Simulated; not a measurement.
## LaBi (model cell, started as CsCl type): from the cell to its phonons

Wanted: phonon frequencies of LaBi (model cell, started as CsCl type) and what follows from them.

Program: an electronic-structure code. Level of theory: DFT PBEsol, scalar-relativistic, plane waves, PAW. Results are calculated unless marked as measured.

The structure was built from a prototype and need not be the compound's stable phase.

## (1) The starting structure

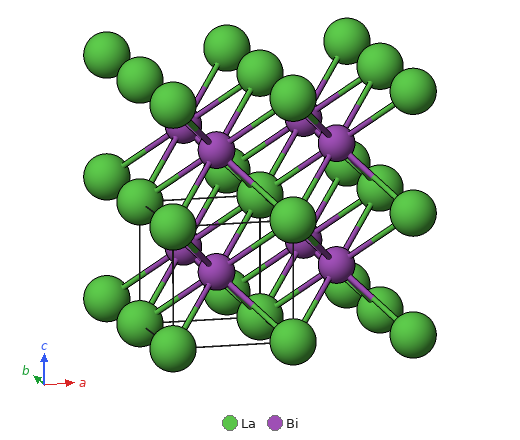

The cell as given, slightly off an axis (lanthanum green, bismuth purple). 2×2×2 cells are drawn. Some periodic images of atoms are drawn too.

Coordinates:

```cif
data_structure
_symmetry_space_group_name_H-M 'Pm-3m'
_symmetry_Int_Tables_number 221
_cell_length_a 3.9990
_cell_length_b 3.9990
_cell_length_c 3.9990
_cell_angle_alpha 90.000
_cell_angle_beta 90.000
_cell_angle_gamma 90.000
_cell_volume 63.95
loop_
_atom_site_label
_atom_site_type_symbol
_atom_site_symmetry_multiplicity
_atom_site_Wyckoff_symbol
_atom_site_fract_x
_atom_site_fract_y
_atom_site_fract_z
_atom_site_occupancy
La1 La 1 a 0.00000 0.00000 0.00000 1
Bi1 Bi 1 b 0.50000 0.50000 0.50000 1
```

## (2) Bringing the structure to rest

The cell and atoms are relaxed, since residual forces and stress would shift the frequencies.

File input.yaml:

```yaml
crystal:
  lattice:
    - [3.99896, 0.0, 0.0]
    - [0.0, 3.99896, 0.0]
    - [0.0, 0.0, 3.99896]
  atoms:
    - { symbol: La, position: [0.0, 0.0, 0.0] }
    - { symbol: Bi, position: [0.5, 0.5, 0.5] }
kpoints:
  mp_grid: { grid: [10, 10, 10] }
hamiltonian:
  xc: pbesol
scf:
  occupations: { method: gaussian, width: 0.1 }
output:
  forces: true
  stress: true
  eigenvalues: true
relax:
  adjacent_minimum: "off"
  f_tol: 0.005
  max_steps: 80
  cell: { stress_tol: 0.05 }
```

Command:

```bash
> dft run input.yaml --threads 4 --pin off --max-ram 7168MiB --backend cpu --events-out ev --progress --plain --runs-dir out
```

Numbers of over 12 decimals in the logs are rounded to 6 here.

What it wrote:

```text
Engine: dft, aarch64-unknown-linux-gnu
Pseudopotentials: kind: paw
Pseudopotential: La, paw, valence charge 11, recommended cutoff 420 eV (normal), La.paw
Pseudopotential: Bi, paw, valence charge 15, recommended cutoff 420 eV (normal), Bi.paw
Functional definition: PBEsol
  exchange = pbesol_x
  correlation = pbesol_c
Crystal: 2 atoms, lattice volume = 63.950 Å³
Basis set: ecut = 420 eV, 1237 PW (Γ), exchange–correlation on 54×54×54 points (8 copies of the dense FFT grid, shifted against one another)
Bands: 17, of which v1, the nominal top of the filled ones, is band 13 counted from 1 (12 counted from 0)
Symmetry: 48 space group operations
Space group: Pm-3m (ITA 221), of the structure as read, at distance tolerance 4.0e-5 Å
k-points: 56 of 1000
Non-local potential: La, projectors of the file, l = 0: 3, l = 1: 2, l = 2: 2, l = 3: 3
Non-local potential: Bi, projectors of the file, l = 0: 2, l = 1: 2, l = 2: 2, l = 3: 2
PAW form: soft (Blöchl's): semilocal exchange-correlation on the pseudo side does not see the compensation charge
PAW frozen core: La, regenerated for the run's functional, and the local potential with it (the file was generated under x = pbe(κ = 0.804, μ = 0.219515), c = pbe(β = 0.066725))
PAW frozen core: Bi, regenerated for the run's functional, and the local potential with it (the file was generated under x = pbe(κ = 0.804, μ = 0.219515), c = pbe(β = 0.066725))
PAW one-centre angular grid: La, 590 points (default); XC on 64 Gauss nodes
PAW one-centre angular grid: Bi, 590 points (default); XC on 64 Gauss nodes
Initial density: superposition of atomic densities (neutral atoms: chi_scale 0, normalization atom), corrected by the library's trained network
Initial wavefunctions: pseudopotential atomic-orbital guess
Functional: x = pbesol(κ = 0.804, μ = 0.123457), c = pbesol(β = 0.046)
SCF iter   1: F=—  HF=-18405.011266 eV  |F-HF|=—  |Δ(HF+E_count)|=         —  Δρ=7.69e-3  dr2=7.15e-2  ethr=1.77e-3  ⟨swp⟩=4.1  Hψ=4128  notcnv=0
preconditioner: auto → Kerker (q_TF=auto, 2.348 Å⁻¹)  [metal: Δε(μ)=0.025 eV  Ē_g=15.996 eV  σ=0.100 eV  W_gap=0.14  n_scr=18 (ndim 8)  ℏωp=22.7 eV  f_vac=0.000  D(μ)=2.06/eV (n_scr^D=18)]
SCF iter   2: F=—  HF=-18405.000777 eV  |F-HF|=—  |Δ(HF+E_count)|=   1.05e-2  Δρ=4.39e-3  dr2=2.17e-2  ethr=2.75e-4  ⟨swp⟩=1.0  Hψ=1401  notcnv=0
SCF iter   3: F=—  HF=-18404.996882 eV  |F-HF|=—  |Δ(HF+E_count)|=   3.89e-3  Δρ=7.58e-4  dr2=3.68e-4  ethr=8.34e-5  ⟨swp⟩=2.0  Hψ=1446  notcnv=0
SCF iter   4: F=—  HF=-18404.996872 eV  |F-HF|=—  |Δ(HF+E_count)|=   1.00e-5  Δρ=2.48e-4  dr2=3.84e-5  ethr=1.41e-6  ⟨swp⟩=2.0  Hψ=1611  notcnv=0
SCF iter   5: F=—  HF=-18404.996917 eV  |F-HF|=—  |Δ(HF+E_count)|=   4.53e-5  Δρ=4.56e-5  dr2=1.27e-6  ethr=1.48e-7  ⟨swp⟩=2.0  Hψ=1087  notcnv=0
SCF iter   6: F=-18404.996917 eV  HF=-18404.996917 eV  |F-HF|=3.17e-9  |Δ(HF+E_count)|=   1.50e-8  Δρ=6.65e-6  dr2=2.05e-8  ethr=3.85e-10  ⟨swp⟩=7.3  Hψ=5452  notcnv=0
SCF 1 converged in 6 iterations: F = -18404.996917 eV  dr2 = 2.05e-8
  greatest PAW one-centre occupation: 0.987 electrons in one spin orbital (limit 2), on the Bi atom at site 1 (counted from 0), in its partial waves of l = 2
relax step   1: F+E_penalty+E_count = -18404.99691738 eV  Δ(F+E_penalty+E_count) = +0.000e0 eV  max|allowed force component| = 7.783e-29 eV/Å  Δτ_max = 0.0000 Å  P = -0.656 GPa  Ω = 63.950 Å³  (6 SCF iters, dr2 threshold 1.00e-7 eV, accepted)
Crystal: 2 atoms, lattice volume = 62.918 Å³
Initial density: handed on by an earlier stage of this run
Initial wavefunctions: those handed on with the density
iter 1 solved again at ethr=4.82e-6 eV; its pass at ethr=3.10e-3 eV (dr2=1.25e-3 eV) is discarded
SCF iter   1: F=—  HF=-18404.998934 eV  |F-HF|=—  |Δ(HF+E_count)|=         —  Δρ=9.85e-4  dr2=1.77e-3  ethr=4.82e-6  ⟨swp⟩=2.0  Hψ=7478  notcnv=0
eigensolver tolerance schedule calibrated: the retry pair's looser diagonalisation under-reported the residual by θ = 0.29 (0.10/decade); ethr = c·dr2/N_el runs at the constant in force after the calibration composes with the one it found (an armed cap, an earlier calibration), c = 9.3e-2
preconditioner: auto → Kerker (q_TF=auto, 2.355 Å⁻¹)  [metal: Δε(μ)=0.043 eV  Ē_g=15.848 eV  σ=0.100 eV  W_gap=0.23  n_scr=18 (ndim 8)  ℏωp=22.9 eV  f_vac=0.000  D(μ)=2.76/eV (n_scr^D=26)]
SCF iter   2: F=—  HF=-18404.998554 eV  |F-HF|=—  |Δ(HF+E_count)|=   3.80e-4  Δρ=4.95e-4  dr2=3.85e-4  ethr=4.82e-6  ⟨swp⟩=2.0  Hψ=1120  notcnv=0
SCF iter   3: F=—  HF=-18404.998441 eV  |F-HF|=—  |Δ(HF+E_count)|=   1.13e-4  Δρ=8.56e-5  dr2=6.86e-6  ethr=1.38e-6  ⟨swp⟩=2.0  Hψ=1164  notcnv=0
SCF iter   4: F=—  HF=-18404.998472 eV  |F-HF|=—  |Δ(HF+E_count)|=   3.06e-5  Δρ=2.94e-5  dr2=4.30e-7  ethr=2.46e-8  ⟨swp⟩=2.6  Hψ=1722  notcnv=0
SCF iter   5: F=-18404.998472 eV  HF=-18404.998472 eV  |F-HF|=1.70e-9  |Δ(HF+E_count)|=   4.43e-8  Δρ=6.62e-6  dr2=2.65e-8  ethr=7.18e-10  ⟨swp⟩=6.7  Hψ=4964  notcnv=0
SCF 2 converged in 5 iterations: F = -18404.998472 eV  dr2 = 2.65e-8
relax step   2: F+E_penalty+E_count = -18404.99847176 eV  Δ(F+E_penalty+E_count) = -1.554e-3 eV  max|allowed force component| = 6.442e-30 eV/Å  Δτ_max = 0.0000 Å  P = +0.214 GPa  Ω = 62.918 Å³  energy of the carried Pulay correction = +9.362e-5 eV  (5 SCF iters, dr2 threshold 2.00e-7 eV, accepted)
Crystal: 2 atoms, lattice volume = 63.169 Å³
iter 1 solved again at ethr=2.55e-7 eV; its pass at ethr=3.10e-3 eV (dr2=6.64e-5 eV) is discarded
SCF iter   1: F=—  HF=-18404.998614 eV  |F-HF|=—  |Δ(HF+E_count)|=         —  Δρ=2.45e-4  dr2=1.11e-4  ethr=2.55e-7  ⟨swp⟩=3.0  Hψ=7575  notcnv=0
preconditioner: auto → Kerker (q_TF=auto, 2.353 Å⁻¹)  [metal: Δε(μ)=0.005 eV  Ē_g=15.886 eV  σ=0.100 eV  W_gap=0.03  n_scr=18 (ndim 8)  ℏωp=22.9 eV  f_vac=0.000  D(μ)=2.67/eV (n_scr^D=26)]
SCF iter   2: F=—  HF=-18404.998620 eV  |F-HF|=—  |Δ(HF+E_count)|=   6.44e-6  Δρ=1.22e-4  dr2=2.39e-5  ethr=2.55e-7  ⟨swp⟩=2.0  Hψ=1172  notcnv=0
SCF iter   3: F=—  HF=-18404.998613 eV  |F-HF|=—  |Δ(HF+E_count)|=   7.05e-6  Δρ=2.09e-5  dr2=4.68e-7  ethr=9.19e-8  ⟨swp⟩=2.0  Hψ=1255  notcnv=0
SCF iter   4: F=-18404.998613 eV  HF=-18404.998613 eV  |F-HF|=8.51e-10  |Δ(HF+E_count)|=   1.16e-7  Δρ=6.72e-6  dr2=2.13e-8  ethr=4.42e-10  ⟨swp⟩=6.5  Hψ=5038  notcnv=0
SCF 3 converged in 4 iterations: F = -18404.998613 eV  dr2 = 2.13e-8
relax step   3: F+E_penalty+E_count = -18404.99861319 eV  Δ(F+E_penalty+E_count) = -1.414e-4 eV  max|allowed force component| = 1.168e-28 eV/Å  Δτ_max = 0.0000 Å  P = -0.004 GPa  Ω = 63.169 Å³  energy of the carried Pulay correction = +7.069e-5 eV  (4 SCF iters, dr2 threshold 1.15e-7 eV, accepted)
Initial wavefunctions: pseudopotential atomic-orbital guess (no wavefunctions were taken with the density)
iter 1 solved again at ethr=1.47e-7 eV; its pass at ethr=3.10e-3 eV (dr2=3.82e-5 eV) is discarded
SCF iter   1: F=—  HF=-18404.998519 eV  |F-HF|=—  |Δ(HF+E_count)|=         —  Δρ=1.12e-5  dr2=3.19e-8  ethr=1.47e-7  ⟨swp⟩=3.8  Hψ=7357  notcnv=0
preconditioner: auto → Kerker (q_TF=auto, 2.353 Å⁻¹)  [metal: Δε(μ)=0.006 eV  Ē_g=15.879 eV  σ=0.100 eV  W_gap=0.04  n_scr=18 (ndim 8)  ℏωp=22.9 eV  f_vac=0.000  D(μ)=2.69/eV (n_scr^D=26)]
SCF iter   2: F=—  HF=-18404.998539 eV  |F-HF|=—  |Δ(HF+E_count)|=   1.97e-5  Δρ=6.25e-6  dr2=1.21e-8  ethr=1.23e-10  ⟨swp⟩=2.9  Hψ=2209  notcnv=0
SCF iter   3: F=—  HF=-18404.998539 eV  |F-HF|=—  |Δ(HF+E_count)|=   2.55e-9  Δρ=1.12e-6  dr2=7.81e-10  ethr=4.67e-11  ⟨swp⟩=2.9  Hψ=1614  notcnv=0
SCF iter   4: F=—  HF=-18404.998539 eV  |F-HF|=—  |Δ(HF+E_count)|=  1.67e-10  Δρ=4.75e-7  dr2=1.03e-10  ethr=3.00e-12  ⟨swp⟩=2.1  Hψ=1202  notcnv=0
SCF iter   5: F=-18404.998539 eV  HF=-18404.998539 eV  |F-HF|=3.64e-12  |Δ(HF+E_count)|=  1.82e-11  Δρ=8.38e-8  dr2=4.22e-12  ethr=1.00e-12  ⟨swp⟩=6.9  Hψ=5260  notcnv=0
SCF 4 converged in 5 iterations: F = -18404.998539 eV  dr2 = 4.22e-12
relax step   4: F+E_penalty+E_count = -18404.99853890 eV  Δ(F+E_penalty+E_count) = +7.429e-5 eV  max|allowed force component| = 9.361e-29 eV/Å  Δτ_max = 0.0000 Å  P = -0.003 GPa  Ω = 63.169 Å³  stress off target by 3.43e-3 GPa  SCF on the basis re-selected at this cell (its energy is not comparable with the rows above)  (5 SCF iters)
basis re-selected at this cell: Δ(F+E_penalty+E_count) = +7.429e-5 eV, ΔP = +0.001 GPa vs the last step (what re-selecting the basis moved, of the pressure what is left beyond the Pulay correction that the steps carried, after the strain that the cell walked since its last selection, with what the two solves' SCF thresholds leave and, on support functions, any second-order correction that the steps lacked; it is no m [...]
SCF converged after 5 iterations
Free energy (F): -18404.998539 eV
Harris-Foulkes:  -18404.998539 eV  (|F-HF|=3.64e-12)
Internal energy: -18404.985100 eV  (E = F + TS)
E sigma→0 (E₀):  -18404.991819 eV
Entropy (-TS):   -0.013439 eV (-6.720 meV/atom)
Fermi energy:    12.179422 eV
--- Per-component energies (eV) ---
  E_band       = -98.581661
  E_kinetic    = 497.023247
  E_local      = -1749.428088  (includes V_loc(G=0)·N_el)
  E_nonlocal   = 658.053431
  E_hartree    = 570.538986
  E_xc         = -288.465334
  E_vxc        = -291.455383  (∫ρ·V_xc dr)
  E_paw        = -15839.809591  (= ΣΔE_a)
  E_vpaw       = -353.852412  (= ΣTr[D̂ρ^β])
  E_aug_tail   = -0.000462  (compensation charges beyond the density's cutoff)
  E_ewald      = -2253.156550
  E_core_change = 0.259262  (= ΣΔE_core)
  E_smearing   = -0.013439  (= −TS)
  E_closure    = 0.000000  (closes the sum)
  Σ components = -18404.998539   (vs F -18404.998539, Δ=0.00e0)
--- Forces (eV/Å), atoms counted from 1 ---
  atom   1  La    -0.00000000     0.00000000     0.00000000
  atom   2  Bi    -0.00000000    -0.00000000     0.00000000
  max |Σ_I F_I| component: 1.83e-28 eV/Å
--- Stress (GPa, compression-positive) ---
       -0.003429       0.000000      -0.000000
        0.000000      -0.003429       0.000000
       -0.000000       0.000000      -0.003429
  P = ⅓ Tr σ = -0.0034 GPa (-0.034 kbar)
--- Band table (eV; the first three rows and the last of 56) ---
  k-point 0: bands = [... 9 lower, 1.0200, 11.5056, 11.5056, 12.5376, 12.5376, 12.5376, 13.9004, 13.9004]
  k-point 1: bands = [... 9 lower, 1.1227, 11.1454, 11.5480, 12.4322, 12.4322, 12.4719, 13.8810, 13.9015]
  k-point 2: bands = [... 9 lower, 1.3976, 10.1085, 11.6673, 12.1553, 12.1553, 12.8752, 13.8226, 13.9081]
  k-point 55: bands = [... 9 lower, 2.8042, 8.5814, 8.5814, 8.5814, 13.9109, 13.9109, 13.9109, 14.1494]
--- Relaxed structure (3 steps of the walk, 3 accepted, 1 SCFs on fresh bases) ---
  F+E_penalty+E_count = -18404.99853890 eV   max|allowed force component| = 9.361e-29 eV/Å   (the final SCF, on the basis selected at the relaxed cell)
  cell:  # Å, volume = 63.1691 Å³
    - [3.982615, 0, 0]
    - [0, 3.982615, 0.0]
    - [0, 0.0, 3.982615]
  atoms:
    - { symbol: La, position: [0, 0, 0] }
    - { symbol: Bi, position: [0.500000, 0.500000, 0.500000] }
```

The job ended after 4.1 s (4 threads of Arm Neoverse V2, shared host; peak memory 0.42 GiB; 15 s of CPU time).

Step by step:

| step | energy less that of the first step (eV) | largest force component (eV/Å) | pressure (GPa) | volume (Å³) |
| --- | --- | --- | --- | --- |
| 1 | 0.0000 | 0.0000 | -0.66 | 63.95 |
| 2 | -0.0016 | 0.0000 | 0.21 | 62.92 |
| 3 | -0.0017 | 0.0000 | 0.00 | 63.17 |
| 4* | -0.0016 | 0.0000 | 0.00 | 63.17 |

Relaxation steps marked * repeat the geometry before them on a plane-wave basis chosen anew for their cell, so energy and pressure can jump there.

The run keeps the 48 symmetry operations that it works with, so distortions that break them were not tested.

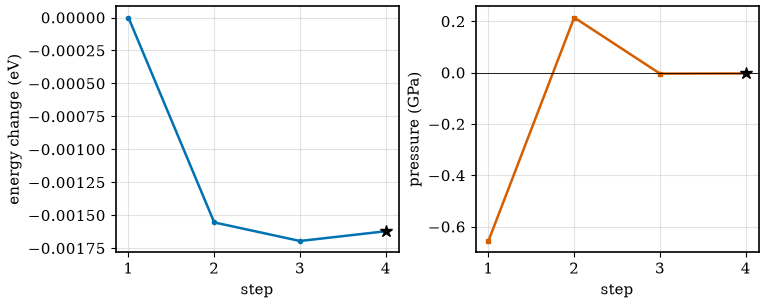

Energy and pressure along the relaxation. Stars mark steps on a basis chosen anew.

| conventional cell, symmetrised | before | after | change |
| --- | --- | --- | --- |
| a (Å) | 3.999 | 3.983 | -0.4 % |
| b (Å) | 3.999 | 3.983 | -0.4 % |
| c (Å) | 3.999 | 3.983 | -0.4 % |
| volume (Å³/atom) | 31.98 | 31.58 | -1.2 % |

The relaxed structure:

```cif
data_structure
_symmetry_space_group_name_H-M 'P 1'
_symmetry_Int_Tables_number 1
_cell_length_a 3.9826
_cell_length_b 3.9826
_cell_length_c 3.9826
_cell_angle_alpha 90.000
_cell_angle_beta 90.000
_cell_angle_gamma 90.000
_cell_volume 63.17
loop_
_atom_site_label
_atom_site_type_symbol
_atom_site_fract_x
_atom_site_fract_y
_atom_site_fract_z
_atom_site_occupancy
La1 La 0.00000 0.00000 0.00000 1
Bi2 Bi 0.50000 0.50000 0.50000 1
```

Numbers from this step:

```
pressure          : -0.003429 GPa
volume per atom   : 31.58 Å³
gap on the k-mesh : 0 eV
```

In this step the volume went from 31.98 to 31.58 Å³/atom.

## (3) Tight relaxation

Phonons need a cell at rest on their own settings, so the relaxation is repeated with tight tolerances on forces and stress on the k mesh and occupations of the first response run.

File input.yaml:

```yaml
crystal:
  lattice:
    - [3.9826147089, 0.0, 0.0]
    - [0.0, 3.9826147089, 0.0]
    - [0.0, 0.0, 3.9826147089]
  atoms:
    - { symbol: La, position: [0.0, 0.0, 0.0] }
    - { symbol: Bi, position: [0.5, 0.5, 0.5] }
kpoints:
  mp_grid: { grid: [12, 12, 12] }
hamiltonian:
  xc: pbesol
scf:
  occupations: { method: methfessel_paxton, width: 0.15 }
output:
  forces: true
  stress: true
  eigenvalues: true
relax:
  adjacent_minimum: "off"
  f_tol: 0.001
  max_steps: 60
  cell: { stress_tol: 0.01 }
```

What it wrote:

```text
[...]
Crystal: 2 atoms, lattice volume = 63.169 Å³
Basis set: ecut = 420 eV, 1237 PW (Γ), exchange–correlation on 54×54×54 points (8 copies of the dense FFT grid, shifted against one another)
Bands: 17, of which v1, the nominal top of the filled ones, is band 13 counted from 1 (12 counted from 0)
Symmetry: 48 space group operations
[...]
k-points: 84 of 1728
[...]
k-point 83: bands = [... 9 lower, 2.8166, 8.5926, 8.5926, 8.5926, 13.9207, 13.9207, 13.9207, 14.1582]
--- Relaxed structure (3 steps of the walk, 3 accepted, 1 SCFs on fresh bases) ---
[...]
cell:  # Å, volume = 63.0961 Å³
    - [3.981079, 0, 0]
    - [0, 3.981079, 0]
    - [0, 0, 3.981079]
  atoms:
    - { symbol: La, position: [0, 0, 0] }
    - { symbol: Bi, position: [0.5, 0.5, 0.5] }
[key lines of the parts left out:]
SCF converged after 5 iterations
Free energy (F): -18404.998026 eV
Fermi energy:    12.199383 eV
P = ⅓ Tr σ = -0.0000 GPa (-0.000 kbar)
```

Run time: 5.5 s. Hardware: 4 threads; peak memory 0.43 GiB; 20 s of CPU time.

Little changed from the start: no atom moved by 0.005 Å and no cell edge by 0.1 %.

Numbers from this step:

```yaml
pressure: -1.23e-5 GPa
volume_per_atom: 31.55 Å³
```

The forces vanish by symmetry and the pressure is 0.000 GPa, within the tolerances set. The cell now holds 31.55 Å³/atom.

## (4) Linear response at the zone centre

The zone centre comes first: it holds the modes that light can see, as far as symmetry allows. No field response is asked, since the mesh shows no gap.

input.yaml, the sections that differ from step 3:

```yaml
crystal:
  lattice:
    - [3.9810793579, 0.0, 0.0]
    - [0.0, 3.9810793579, 0.0]
    - [0.0, 0.0, 3.9810793579]
  atoms:
    - { symbol: La, position: [0.0, 0.0, 0.0] }
    - { symbol: Bi, position: [0.5, 0.5, 0.5] }
output:
  eigenvalues: true
phonons:
  method: dfpt
# kpoints, hamiltonian, scf: as in step 3
# relax: removed
```

What it wrote:

```text
[...]
Crystal: 2 atoms, lattice volume = 63.096 Å³
Basis set: ecut = 420 eV, 1237 PW (Γ), exchange–correlation on 54×54×54 points (8 copies of the dense FFT grid, shifted against one another)
Bands: 17, of which v1, the nominal top of the filled ones, is band 13 counted from 1 (12 counted from 0)
Symmetry: 48 space group operations
k-points: 196 of 1728 (irreducible under 8 space group operations, time reversal used)
[...]
SCF iter   1: F=—  HF=-18405.011358 eV  |F-HF|=—  |Δ(HF+E_count)|=         —  Δρ=7.38e-3  dr2=6.63e-2  ethr=1.77e-3  ⟨swp⟩=4.1  Hψ=13839  notcnv=0
[...]
SCF iter   9: F=-18404.998026 eV  HF=-18404.998026 eV  |F-HF|=3.64e-12  |Δ(HF+E_count)|=  2.18e-11  S|Δr|=    0.00e0  Δρ=6.94e-8  dr2=2.48e-12  ethr=1.00e-12  ⟨swp⟩=6.6  Hψ=17824  notcnv=0
SCF 1 converged in 9 iterations: F = -18404.998026 eV  dr2 = 2.48e-12
[...]
DFPT response loops at Γ: preconditioner auto → Kerker (q_TF=auto, 2.354 Å⁻¹) (partly filled bands, converged f_vac=0.000); β = 1.00, the filter's whole step (`scf.mixing.beta` (0.50) is not read by the response loops under this deck's `scf.mixing.preconditioner`; to damp them name `kerker` or `kerker_dos`, under which they read `scf.mixing.beta`, and type it under 1.00, their step now; both keys bind the ground state too); Broyden in place of MSR1
SCF converged after 9 iterations
[...]
Free energy (F): -18404.998026 eV
[...]
Internal energy: -18404.998155 eV  (E = F + TS)
E sigma→0 (E₀):  -18404.998058 eV
Entropy (-TS):   0.000128 eV (0.064 meV/atom)
Fermi energy:    12.199383 eV
[...]
--- Band table (eV; the first three rows and the last of 196) ---
  k-point 0: bands = [... 9 lower, 1.0295, 11.5210, 11.5210, 12.5519, 12.5519, 12.5519, 13.9092, 13.9092]
  k-point 1: bands = [... 9 lower, 1.1017, 11.2816, 11.5506, 12.4750, 12.4783, 12.4783, 13.8957, 13.9099]
  k-point 2: bands = [... 9 lower, 1.3016, 10.4998, 11.6356, 12.2752, 12.2752, 12.7088, 13.8552, 13.9139]
  k-point 195: bands = [... 9 lower, 2.8166, 8.5926, 8.5926, 8.5926, 13.9207, 13.9207, 13.9207, 14.1582]
--- Phonons (Γ-DFPT): 2 representative perturbations + reference, on 196 of 1728 k-points (Σ response iterations 6) ---
  k mesh reduced under 8 symmetry operations, with k and −k counted as one. Each operation leaves every solved perturbation unchanged. A smaller set is not used because it would not reduce the number of displacements times k-points to solve
  ASR residual: 4.669e-5 → 0.000e0 eV/Å²; symmetrization residual: 2.103e-5 eV/Å²
  ASR residual per site (eV/Å²): 1.06e-5 4.67e-5
  Γ frequencies (cm⁻¹): 0.00 0.00 0.00 79.62 79.62 79.62
  non-analytic LO–TO correction: not included (Born effective charges unavailable; polar crystals: no LO–TO splitting at Γ)
```

Run time: 17 s. Hardware: 4 threads; peak memory 1 GiB; 62 s of CPU time.

This step gave:

```
sum-rule residual before enforcement                    : 4.67e-5 eV/Å²
point group                                             : m-3m
highest optical mode at the zone centre (no LO-TO term) : 79.62 cm⁻¹
lowest optical zone-centre mode                         : 79.62 cm⁻¹
```

Patterns of degenerate modes are one choice out of their space. The modes at Γ (shares of kinetic energy by element, %):

| mode | frequency (cm⁻¹) | symmetry | La % | Bi % |
| --- | --- | --- | --- | --- |
| 1 | 0.0 | acoustic | 40 | 60 |
| 2 | 0.0 | acoustic | 40 | 60 |
| 3 | 0.0 | acoustic | 40 | 60 |
| 4 | 79.6 | T1u | 60 | 40 |
| 5 | 79.6 | T1u | 60 | 40 |
| 6 | 79.6 | T1u | 60 | 40 |

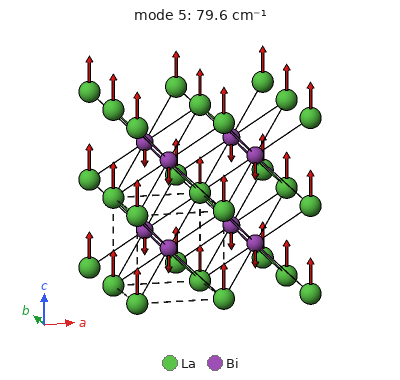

Displacement patterns of mode 5 at Γ; arrows are exaggerated. 2×2×2 cells are drawn. Some periodic images of atoms are drawn too.

Before it was imposed, the acoustic sum rule was missed by 4.7e-5 eV/Å². Small misses are needed for a sound result but don't prove that mesh and cutoff are converged. The lowest optical mode is real, 79.6 cm⁻¹.

[end of part 1 of 2]

[Logs are printed without paths, hosts, clocks, repeated set-up lines and the standing remarks that a program may print on its own settings, such as how far it seeks lower states.]

[Hosts, paths, dates, database ids (printed as entryN), source tags and the programs' standing remarks are cut or masked in the printed files.]
